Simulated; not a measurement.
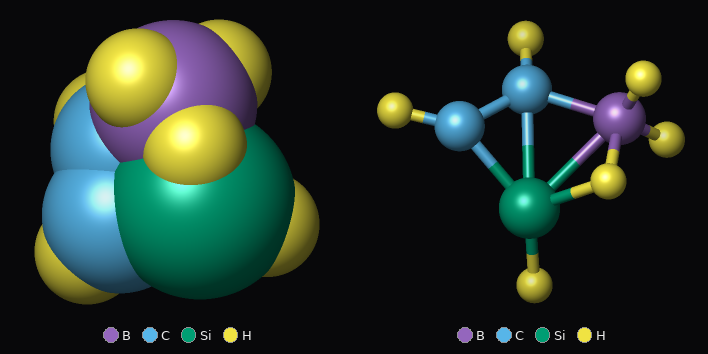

The same structure drawn twice, from different directions.

Charge +1, singlet. Computed geometry: PBE-D4/def2-SVP optimisation. No frequency run is at hand to confirm it as a minimum.

Q: Count the atoms of each element.

A: C2H6BSi(+), 10 atoms: 2 carbon, 6 hydrogen, 1 boron and 1 silicon.

Q: How many atoms are distinct by symmetry?

A: 10: 1 B, 1 C, 1 C, 1 Si, 1 H, 1 H, 1 H, 1 H, 1 H, 1 H.

Q: Which point group does it belong to?

A: C1.

Q: How many bonds of each kind are drawn?

A: 3 B–H, 2 C–H, 2 Si–H, 2 C–Si, 1 C–B, 1 C–C, 1 B–Si. Sticks follow a distance rule.

Timing: the calculation behind this (10 atoms in its input) took 46 s on 2 threads of Arm Neoverse N1. The host was shared, and the program was a development build.
